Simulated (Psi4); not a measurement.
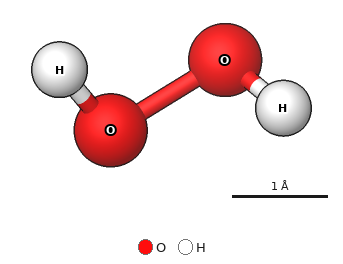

**Figure 1.** The structure as given in the input (ball-and-stick view, seen on its broad side). Bond lengths as drawn: H–O 0.96 Å and O–O 1.43 Å.

## H$_{2}$O$_{2}$: single-point calculation

H$_{2}$O$_{2}$, computed with TPSSh/cc-pVTZ, RKS (Psi4 1.11).

The geometry comes from this level: PBE0-D4/def2-TZVP.

**Input file (job.inp)**
```
memory 1.6 GB

molecule {
  0 1
  O     -0.486800    -0.581100     0.030600
  O      0.048300     0.728400     0.206900
  H      0.186400    -1.117000     0.467400
  H      0.252100     0.969800    -0.704900
  symmetry c1
}

set {
  basis    cc-pVTZ
  scf_type df
  guess    gwh
}

e, wfn = energy('tpssh', return_wfn=True)
```

Launch command:
```bash
psi4 -n 1 job.inp job.out
```

**What the program printed**
```
Psi4 1.11 release

   => Loading Basis Set <=

    Name: CC-PVTZ
    Role: ORBITAL
    Keyword: BASIS

         ---------------------------------------------------------
                                   SCF
                              RKS Reference
                        1 Threads,   1525 MiB Core
         ---------------------------------------------------------

  ==> Geometry <==

    Molecular point group: c1
    Full point group: C1

    Geometry (in Angstrom), charge = 0, multiplicity = 1:

       Center              X                  Y                   Z               Mass
    ------------   -----------------  -----------------  -----------------  -----------------
         O           -0.293541768720    -0.646021863298    -0.074072360157    15.994914619570
         O            0.241558231280     0.663478136702     0.102227639843    15.994914619570
         H            0.379658231280    -1.181921863298     0.362727639843     1.007825032230
         H            0.445358231280     0.904878136702    -0.809572360157     1.007825032230

  Running in c1 symmetry.

  Rotational constants: A =     10.20079  B =      0.91052  C =      0.88068 [cm^-1]
  Rotational constants: A = 305812.07922  B =  27296.64642  C =  26402.17796 [MHz]
  Nuclear repulsion =   37.283118773714371

  Charge       = 0
  Multiplicity = 1
  Electrons    = 18
  Nalpha       = 9
  Nbeta        = 9

  ==> Algorithm <==

  SCF Algorithm Type is DF.
  DIIS enabled.
  MOM disabled.
  Fractional occupation disabled.
  Guess Type is GWH.
  Energy threshold   = 1.00e-06
  Density threshold  = 1.00e-06
  Integral threshold = 1.00e-12

  ==> Primary Basis <==

  Basis Set: CC-PVTZ
    Blend: CC-PVTZ
    Number of shells: 32
    Number of basis functions: 88
    Number of Cartesian functions: 100
    Spherical Harmonics?: true
    Max angular momentum: 3

  ==> DFT Potential <==

   => LibXC <=

    Version 7.1.2

   => Composite Functional: TPSSH <=

    TPSSh Hyb-GGA Exchange-Correlation Functional

    Deriv               =              1
    GGA                 =           TRUE
    Meta                =           TRUE

    Exchange Hybrid     =           TRUE
    MP2 Hybrid          =          FALSE

   => Exchange Functionals <=

    0.9000   Tao, Perdew, Staroverov & Scuseria

   => Exact (HF) Exchange <=

    0.1000               HF

   => Correlation Functionals <=

    1.0000   Tao, Perdew, Staroverov & Scuseria

   => LibXC Density Thresholds  <==

    XC_HYB_MGGA_XC_TPSSH:  1.00E-15

   => Molecular Quadrature <=

    Radial Scheme          =       TREUTLER
    Pruning Scheme         =           NONE
    Nuclear Scheme         =       TREUTLER

    Blocking Scheme        =         OCTREE
    BS radius alpha        =              1
    Pruning alpha          =              1
    Radial Points          =             75
    Spherical Points       =            302
    Total Points           =          87966
    Total Blocks           =            701
    Max Points             =            256
    Max Functions          =             88
    Weights Tolerance      =       1.00E-15

   => Loading Basis Set <=

    Name: (CC-PVTZ AUX)
    Role: JKFIT
    Keyword: DF_BASIS_SCF

  ==> Integral Setup <==

  DFHelper Memory: AOs need 0.015 GiB; user supplied 0.596 GiB.
  SCF_SUBTYPE=INCORE selected. In-core MEM_DF algorithm will be used.
  Using in-core AOs.

  ==> MemDFJK: Density-Fitted J/K Matrices <==

    J tasked:                   Yes
    K tasked:                   Yes
    wK tasked:                   No
    Memory [MiB]:               610
    Algorithm:                 Core
    Schwarz Cutoff:           1E-12
    Mask sparsity (%):       0.0000
    Fitting Condition:        1E-10

   => Auxiliary Basis Set <=

  Basis Set: (CC-PVTZ AUX)
    Blend: CC-PVTZ-JKFIT
    Number of shells: 70
    Number of basis functions: 218
    Number of Cartesian functions: 262
    Spherical Harmonics?: true
    Max angular momentum: 4

  Cached 100.0% of DFT collocation blocks in 0.521 [GiB].

  Minimum eigenvalue in the overlap matrix is 2.9388146360E-03.
  Reciprocal condition number of the overlap matrix is 5.8357791982E-04.
    Using symmetric orthogonalization.

  ==> Pre-Iterations <==

  SCF Guess: Generalized Wolfsberg-Helmholtz applied to core Hamiltonian.

   -------------------------------------------------------
    Irrep   Nso     Nmo     Nalpha   Nbeta   Ndocc  Nsocc
   -------------------------------------------------------
     A         88      88       9       9       9       0
   -------------------------------------------------------
    Total      88      88       9       9       9       0
   -------------------------------------------------------

  ==> Iterations <==

                           Total Energy        Delta E     RMS |[F,P]|

   @DF-RKS iter   1:  -144.27437456509907   -1.44274e+02   7.49831e-02 DIIS/ADIIS
   @DF-RKS iter   2:  -140.39019275006251    3.88418e+00   4.50457e-02 DIIS/ADIIS
   @DF-RKS iter   3:  -150.57733851531469   -1.01871e+01   1.83092e-02 DIIS/ADIIS
   @DF-RKS iter   4:  -151.55203874559885   -9.74700e-01   4.51354e-03 DIIS/ADIIS
   @DF-RKS iter   5:  -151.51841324274076    3.36255e-02   5.78484e-03 DIIS/ADIIS
   @DF-RKS iter   6:  -151.60461819145564   -8.62049e-02   7.24714e-04 DIIS/ADIIS
   @DF-RKS iter   7:  -151.60586872751699   -1.25054e-03   1.25699e-04 DIIS/ADIIS
   @DF-RKS iter   8:  -151.60591106110164   -4.23336e-05   1.05214e-05 DIIS
   @DF-RKS iter   9:  -151.60591133925644   -2.78155e-07   1.43375e-06 DIIS
   @DF-RKS iter  10:  -151.60591134372532   -4.46889e-09   3.07618e-07 DIIS
  Energy and wave function converged.

  ==> Post-Iterations <==

   Electrons on quadrature grid:
      Ntotal   =   17.9999994539 ; deviation = -5.461e-07

    Orbital Energies [Eh]
    ---------------------

    Doubly Occupied:

       1A    -19.105575     2A    -19.105538     3A     -1.102300
       4A     -0.874901     5A     -0.517958     6A     -0.472182
       7A     -0.402680     8A     -0.296327     9A     -0.256215

    Virtual:

      10A      0.010069    11A      0.034498    12A      0.088044
      13A      0.380811    14A      0.389917    15A      0.492030
      16A      0.498224    17A      0.557689    18A      0.595064
      19A      0.636804    20A      0.657165    21A      0.683979
      22A      0.689687    23A      0.815183    24A      0.822319
      25A      1.058296    26A      1.080148    27A      1.284535
      28A      1.368744    29A      1.419872    30A      1.506335
      31A      1.712317    32A      1.781013    33A      1.801224
      34A      1.882174    35A      1.922078    36A      2.061292
      37A      2.127245    38A      2.221055    39A      2.520827
      40A      2.645080    41A      3.173559    42A      3.222169
      43A      3.290993    44A      3.305118    45A      3.377131
      46A      3.411721    47A      3.454787    48A      3.599422
      49A      3.649978    50A      3.707560    51A      3.710240
      52A      3.757493    53A      3.868765    54A      3.953675
      55A      4.058062    56A      4.111272    57A      4.178224
      58A      4.318585    59A      4.429996    60A      4.497077
      61A      4.822481    62A      4.864089    63A      4.981089
      64A      5.042361    65A      5.175279    66A      5.317744
      67A      5.586718    68A      5.896536    69A      5.899445
      70A      6.162485    71A      6.300175    72A      6.346245
      73A      6.360369    74A      6.406061    75A      6.421449
      76A      6.629151    77A      6.656605    78A      6.672570
      79A      6.750866    80A      6.777052    81A      6.814940
      82A      6.917648    83A      7.115187    84A      7.157044
      85A      7.548735    86A      7.684014    87A     10.567977
      88A     11.133092

    Final Occupation by Irrep:
              A
    DOCC [     9 ]
    NA   [     9 ]
    NB   [     9 ]

  @DF-RKS Final Energy:  -151.60591134372532

   => Energetics <=

    Nuclear Repulsion Energy =             37.2831187737143708
    One-Electron Energy =                -282.4505598305928515
    Two-Electron Energy =                 109.7273267237735581
    DFT Exchange-Correlation Energy =     -16.1657970106204019
    Empirical Dispersion Energy =           0.0000000000000000
    VV10 Nonlocal Energy =                  0.0000000000000000
    Total Energy =                       -151.6059113437253245

Computation Completed

Properties will be evaluated at   0.000000,   0.000000,   0.000000 [a0]

Properties computed using the SCF density matrix

 Multipole Moments:

 ------------------------------------------------------------------------------------
     Multipole            Electronic (a.u.)      Nuclear  (a.u.)        Total (a.u.)
 ------------------------------------------------------------------------------------

 L = 1.  Multiply by 2.5417464519 to convert [e a0] to [Debye]
 Dipole X            :         -0.1882097            0.7731780            0.5849683
 Dipole Y            :          0.0632221           -0.2596362           -0.1964140
 Dipole Z            :          0.1019475           -0.4187680           -0.3168205
 Magnitude           :                                                    0.6936437

 ------------------------------------------------------------------------------------

	total time  =          4 seconds =       0.07 minutes

    Psi4 run time: 0:00:04.61
```

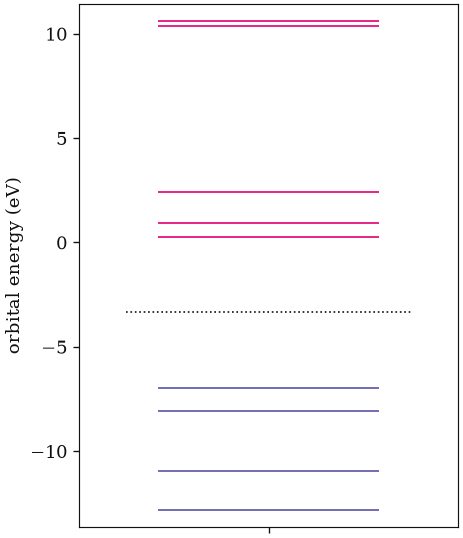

**Figure 2.** Orbital energies near the frontier; the dotted line parts filled from empty levels, and levels within 0.02 eV of each other stand side by side. Highest filled −6.97 eV, lowest empty 0.27 eV, 7.24 eV apart.

**Summary**

```json
{"quantity": "outcome", "value": "converged"}
{"quantity": "total energy", "value": "−151.605911 hartree"}
{"quantity": "basis functions", "value": "88"}
{"quantity": "HOMO", "value": "−6.97 eV"}
{"quantity": "LUMO", "value": "0.27 eV"}
{"quantity": "dipole moment", "value": "1.76 D"}
{"quantity": "hardware", "value": "1 thread of AMD EPYC (Zen 5), 16 GiB of memory available, shared host"}
{"quantity": "wall time", "value": "5.4 s"}
{"quantity": "peak memory", "value": "0.74 GiB"}
```
